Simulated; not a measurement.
## Geometry relaxation, with input and output: CmSi₂ (part 1 of 3)

- system: CmSi₂ (slab, 12 atoms in the cell)
- method: DFT PBE, scalar-relativistic, plane waves, PAW, spin-polarised

It belongs to a series of runs on one base structure; here: (1 0 1) slab, atoms relaxed.

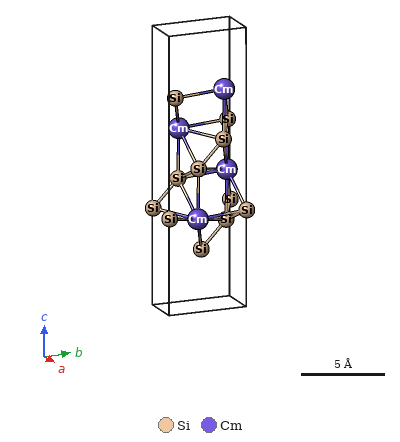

The structure as given in the input (ball-and-stick view of the cell of the calculation, with the vacuum cut short, seen slightly off an axis).

Input file
```yaml
crystal:
  lattice:
    - [4.0593010146, 0.0, 0.0]
    - [-2.0296505073, 5.322998663, 0.0]
    - [0.0, 0.0, 25.1189253753]
  atoms:
    - { symbol: Si, position: [0.2863471043, 0.5726942087, 0.2985796521] }
    - { symbol: Si, position: [0.4317355217, 0.8634710435, 0.3686389036] }
    - { symbol: Cm, position: [0.7180826261, 0.4361652522, 0.3861537164], spin: 7.07 }
    - { symbol: Si, position: [0.0044297304, 0.0088594609, 0.4036685293] }
    - { symbol: Si, position: [0.1498181478, 0.2996362956, 0.4737277807] }
    - { symbol: Cm, position: [0.4361652522, 0.8723305043, 0.4912425936], spin: 7.07 }
    - { symbol: Si, position: [0.7225123565, 0.445024713, 0.5087574064] }
    - { symbol: Si, position: [0.8679007739, 0.7358015478, 0.5788166579] }
    - { symbol: Cm, position: [0.1542478783, 0.3084957565, 0.5963314707], spin: 7.07 }
    - { symbol: Si, position: [0.4405949826, 0.8811899652, 0.6138462836] }
    - { symbol: Si, position: [0.5859834, 0.1719668, 0.683905535] }
    - { symbol: Cm, position: [0.8723305043, 0.7446610087, 0.7014203479], spin: 7.07 }
basis:
  ecutwfc: 420
kpoints:
  mp_grid: { grid: [9, 7, 1] }
hamiltonian:
  xc: pbe
scf:
  occupations: { method: gaussian, width: 0.1 }
  lower_state_search: "off"
output:
  forces: true
  eigenvalues: true
  populations: true
magnetization:
  spin_polarized: true
relax:
  adjacent_minimum: "off"
  f_tol: 0.02
  max_steps: 60
efield:
  axis: 3
  dipole_correction: true
  ramp_width: 0.04
checkpoint:
  read: start.run
  write: ck
  compress: false
  write_wavefunctions: false
  write_every: 100000
```

Run as:
```bash
dft run input.yaml --threads 4 --pin off --max-ram 7168MiB --backend cpu --events-out ev --progress --plain --runs-dir out
```

What the program printed
```
Warning: crystal.symmetry: narrowed to the stabiliser of the k-point mesh — unitary ops 2 → 1; excluded 1 operation that carries a point of the 9×7×1 mesh (shift [0, 0, 0]) off the mesh (the run samples exactly the mesh kpoints.mp_grid names, as under crystal.symmetry.detect: false, and its converged state has the mesh's symmetry, not the crystal's; ε∞, the Born charges and the force constants of a linear response (`dielectric:` by the response, `phonons.method: dfpt`) are averaged over those of the crystal's operations that the state keeps within a tolerance, where `mesh_tensors`, `unaveraged_element` or `gamma_mean_max_change_ev_ang2` stands beside them; a row that `dielectric.field_direction` solves alone is averaged likewise, with nothing beside; a Γ-centred mesh of equal divisions is mapped onto itself by every operation and keeps the whole group, as does a half-shifted one under kpoints.further_shifts: images)
Cm: projections on atomic orbitals take those of the free atom [Xe 4f14 5d10] 5f7 6s2 6p6 6d1 7s2, of charge +0.00 (hamiltonian.pseudopotentials.projection_atoms); the dataset's partial waves leave at most 1.5e-4 of an orbital's norm unspanned inside its sphere
Engine: dft, aarch64-unknown-linux-gnu
Pseudopotentials: kind: paw
Pseudopotential: Si, paw, valence charge 4, recommended cutoff 420 eV (normal), Si.paw
Pseudopotential: Cm, paw, valence charge 18, recommended cutoff 420 eV (normal), Cm.paw
Functional definition: PBE
  parameter kappa = 0.804
  parameter beta = 0.06672455060314922
  exchange = pbe_x(kappa = kappa, mu = beta*pi^2/3)
  correlation = pbe_c(beta = beta)
Crystal: 12 atoms, lattice volume = 542.761 Å³
Basis set: ecut = 420 eV, 10633 PW (Γ), exchange–correlation on 60×80×360 points (8 copies of the dense FFT grid, shifted against one another)
Bands: 80, of which v1, the nominal top of the filled ones, is band 52 counted from 1 (51 counted from 0)
Symmetry: 1 space group operations
k-points: 32 of 63 (time reversal used)
Non-local potential: Si, projectors of the file, l = 0: 2, l = 1: 2, l = 2: 2
Non-local potential: Cm, projectors of the file, l = 0: 3, l = 1: 2, l = 2: 2, l = 3: 3
PAW form: soft (Blöchl's): semilocal exchange-correlation on the pseudo side does not see the compensation charge
PAW one-centre angular grid: Si, 110 points (default); XC on 64 Gauss nodes
PAW one-centre angular grid: Cm, 590 points (default); XC on 64 Gauss nodes
Initial density: read from a saved state, or passed on in memory by an earlier SCF of this step, an earlier step, the calling program or the single point that the run made first
Stability of the state it starts from, as read at its close in the collinear treatment: not read negative (Ritz values of 1 − χ₀K, real part plus size of imaginary part, from 0.89 to 0.92, by its mixing steps under no symmetry); its run was given moments
Starting moments: Σ|m| = 28.28 μB on 4 of 12 sites; this step starts from the density that it was given
Initial wavefunctions: pseudopotential atomic-orbital guess
Functional: x = pbe(κ = 0.804, μ = 0.2195149727645171), c = pbe(β = 0.06672455060314922)
iter 1 solved again at ethr=6.68e-6 eV; its pass at ethr=3.10e-3 eV (dr2=6.94e-3 eV) is discarded
SCF iter   1: F=—  HF=-69865.817069 eV  |F-HF|=—  |Δ(HF+E_count)|=         —  Δρ=2.91e-6 (↑1.83e-6 ↓2.91e-6)  dr2=1.26e-7  dr2_m=1.61e-8  M=26.949 μB ∫|m|=28.043 μB  β_m=1.20  ethr=6.68e-6  p=0.257 e·Å  D=8.57e-2 V/Å  ΔV_dip=-2.15 eV  dr2_dipole=3.30e-9  V_vac-E_F(+/−)=2.68/4.84 eV  ⟨swp⟩=3.1  Hψ=38068  notcnv=0
efield: sawtooth ramp at fractional position 0.9800 (placed from the atoms, in the widest stretch of the axis that holds none; the zero of the levels goes with the place), width 0.0400; the density the first Hamiltonian is built on has a dipole p = 0.257 e·Å; the dipole correction subtracts the counter field D = 8.57e-2 V/Å, which shifts the + side's vacuum level by -2.15 eV against the − side's; the planar-averaged density in the ramp window peaks in size at 3.8e-6 e/Å³
eigensolver tolerance schedule: the retry pair's looser diagonalisation over-reported the residual by 55065.41 of it (diagonalisation noise at an unbounded share of the residual, at the tolerance the schedule requests for it); recorded, not acted on — ethr = c·dr2/N_el stays at c = 1.0e-1
preconditioner: auto → LDOS  [metal: Δε(μ)=0.002 eV  Ē_g=7.585 eV  σ=0.100 eV  W_gap=0.01  n_scr=78 (ndim 8)  ℏωp=14.6 eV  f_vac=0.479  D(μ)=8.51/eV (n_scr^D=42)]
spin=Collinear: LDOS preconditioning applied to the charge; magnetization (m = ρ↑ − ρ↓) channel mixes plain (no charge-response kernel on spin).
SCF iter   2: F=—  HF=-69865.817209 eV  |F-HF|=—  |Δ(HF+E_count)|=   1.40e-4  Δρ=1.99e-6 (↑1.66e-6 ↓1.99e-6)  dr2=2.84e-8  dr2_m=1.53e-8  M=26.948 μB ∫|m|=28.043 μB  β_m=0.26  ethr=9.62e-11  p=0.257 e·Å  D=8.57e-2 V/Å  ΔV_dip=-2.15 eV  dr2_dipole=1.62e-8  V_vac-E_F(+/−)=2.68/4.84 eV  ⟨swp⟩=12.5  Hψ=34742  notcnv=0
density mixer auto → msr1: a metal under ldos (density of states about μ 1.42 of a free-electron gas's, 78 screened modes)
SCF iter   3: F=-69865.817209 eV  HF=-69865.817209 eV  |F-HF|=7.92e-9  |Δ(HF+E_count)|=   6.69e-9  Δρ=1.39e-6 (↑1.23e-6 ↓1.39e-6)  dr2=1.60e-8  dr2_m=7.69e-9  M=26.948 μB ∫|m|=28.043 μB  ethr=2.73e-11  p=0.257 e·Å  D=8.57e-2 V/Å  ΔV_dip=-2.15 eV  dr2_dipole=9.48e-9  V_vac-E_F(+/−)=2.68/4.84 eV  ⟨swp⟩=2.0  Hψ=13639  notcnv=0
SCF 1 converged in 3 iterations: F = -69865.817209 eV  dr2 = 1.60e-8
  greatest PAW one-centre occupation: 0.994 electrons in one spin orbital (limit 2), on the Cm atom at site 2 (counted from 0), in its partial waves of l = 0
relax step   1: F+E_penalty+E_count = -69865.81720894 eV  Δ(F+E_penalty+E_count) = +0.000e0 eV  max|allowed force component| = 1.012e0 eV/Å  Δτ_max = 0.0000 Å  (3 SCF iters, accepted)
Initial density: handed on by an earlier stage of this run
Initial wavefunctions: those handed on with the density
iter 1 solved again at ethr=1.00e-3 eV; its pass at ethr=3.10e-3 eV (dr2=1.04e0 eV) is discarded
SCF iter   1: F=—  HF=-69864.431450 eV  |F-HF|=—  |Δ(HF+E_count)|=         —  Δρ=2.07e-2 (↑2.02e-2 ↓2.07e-2)  dr2=1.07e0  dr2_m=2.05e0  M=26.929 μB ∫|m|=27.988 μB  β_m=1.20  ethr=1.00e-3  p=0.257 e·Å  D=8.57e-2 V/Å  ΔV_dip=-2.15 eV  dr2_dipole=2.58e-1  V_vac-E_F(+/−)=2.74/4.90 eV  ⟨swp⟩=1.0  Hψ=20232  notcnv=0  defer=522
efield: sawtooth ramp at fractional position 0.9800 (handed on by an earlier solve), width 0.0400; the density the first Hamiltonian is built on has a dipole p = 0.257 e·Å; the dipole correction subtracts the counter field D = 8.57e-2 V/Å, which shifts the + side's vacuum level by -2.15 eV against the − side's; the planar-averaged density in the ramp window peaks in size at 3.8e-6 e/Å³
preconditioner: auto → LDOS  [metal: Δε(μ)=0.022 eV  Ē_g=7.623 eV  σ=0.100 eV  W_gap=0.12  n_scr=78 (ndim 8)  ℏωp=14.6 eV  f_vac=0.488  D(μ)=7.07/eV (n_scr^D=26)]
spin=Collinear: LDOS preconditioning applied to the charge; magnetization (m = ρ↑ − ρ↓) channel mixes plain (no charge-response kernel on spin).
SCF iter   2: F=—  HF=-69866.014948 eV  |F-HF|=—  |Δ(HF+E_count)|=    1.58e0  Δρ=2.74e-3 (↑2.74e-3 ↓2.45e-3)  dr2=5.14e-1  dr2_m=1.95e-2  M=26.892 μB ∫|m|=27.965 μB  β_m=0.29  ethr=1.00e-3  p=0.253 e·Å  D=8.44e-2 V/Å  ΔV_dip=-2.12 eV  dr2_dipole=1.61e-1  V_vac-E_F(+/−)=2.77/4.89 eV  ⟨swp⟩=2.0  Hψ=9185  notcnv=0  defer=522
density mixer auto → msr1: a metal under ldos (density of states about μ 1.32 of a free-electron gas's, 78 screened modes)
SCF iter   3: F=—  HF=-69866.006467 eV  |F-HF|=—  |Δ(HF+E_count)|=   8.48e-3  Δρ=2.15e-3 (↑2.15e-3 ↓1.64e-3)  dr2=2.29e-1  dr2_m=1.19e-2  M=26.900 μB ∫|m|=27.978 μB  β_m=0.56  ethr=4.94e-4  p=0.249 e·Å  D=8.30e-2 V/Å  ΔV_dip=-2.08 eV  dr2_dipole=7.82e-2  V_vac-E_F(+/−)=2.80/4.88 eV  ⟨swp⟩=1.3  Hψ=4611  notcnv=0  defer=523
SCF iter   4: F=—  HF=-69866.006658 eV  |F-HF|=—  |Δ(HF+E_count)|=   1.90e-4  Δρ=3.71e-4 (↑3.71e-4 ↓3.33e-4)  dr2=1.25e-3  dr2_m=4.81e-4  M=26.904 μB ∫|m|=27.990 μB  β_m=0.62  ethr=2.20e-4  p=0.234 e·Å  D=7.80e-2 V/Å  ΔV_dip=-1.96 eV  dr2_dipole=6.36e-6  V_vac-E_F(+/−)=2.90/4.86 eV  ⟨swp⟩=1.3  Hψ=4613  notcnv=0  defer=523
SCF iter   5: F=—  HF=-69866.007177 eV  |F-HF|=—  |Δ(HF+E_count)|=   5.19e-4  Δρ=2.03e-4 (↑1.29e-4 ↓2.03e-4)  dr2=4.30e-4  dr2_m=8.24e-5  M=26.907 μB ∫|m|=27.994 μB  β_m=0.69  ethr=1.20e-6  p=0.233 e·Å  D=7.76e-2 V/Å  ΔV_dip=-1.95 eV  dr2_dipole=6.86e-6  V_vac-E_F(+/−)=2.90/4.85 eV  ⟨swp⟩=3.0  Hψ=10173  notcnv=0  defer=522
SCF iter   6: F=—  HF=-69866.007236 eV  |F-HF|=—  |Δ(HF+E_count)|=   5.94e-5  Δρ=4.28e-5 (↑3.31e-5 ↓4.28e-5)  dr2=8.15e-5  dr2_m=2.62e-6  M=26.904 μB ∫|m|=27.992 μB  β_m=0.79  ethr=4.14e-7  p=0.231 e·Å  D=7.69e-2 V/Å  ΔV_dip=-1.93 eV  dr2_dipole=2.30e-5  V_vac-E_F(+/−)=2.92/4.85 eV  ⟨swp⟩=2.0  Hψ=7637  notcnv=0  defer=522
SCF iter   7: F=-69866.007239 eV  HF=-69866.007242 eV  |F-HF|=2.54e-6  |Δ(HF+E_count)|=   5.98e-6  Δρ=1.68e-5 (↑1.25e-5 ↓1.68e-5)  dr2=5.18e-6  dr2_m=3.96e-7  M=26.903 μB ∫|m|=27.992 μB  ethr=6.16e-8  p=0.230 e·Å  D=7.67e-2 V/Å  ΔV_dip=-1.93 eV  dr2_dipole=2.79e-7  V_vac-E_F(+/−)=2.92/4.85 eV  ⟨swp⟩=17.6  Hψ=28721  notcnv=0
SCF 2 converged in 7 iterations: F = -69866.007239 eV  dr2 = 5.18e-6
relax step   2: F+E_penalty+E_count = -69866.00723938 eV  Δ(F+E_penalty+E_count) = -1.900e-1 eV  max|allowed force component| = 3.596e-1 eV/Å  Δτ_max = 0.1989 Å  (7 SCF iters, dr2 threshold 6.40e-5 eV, accepted)
iter 1 solved again at ethr=2.81e-4 eV; its pass at ethr=3.10e-3 eV (dr2=2.93e-1 eV) is discarded
```

The PBE relaxation behind this (12 atoms in its input) took 15 min of wall time on 4 threads of Arm Neoverse N1, with a peak memory of 2.8 GiB. The host was shared, and the program was a development build.
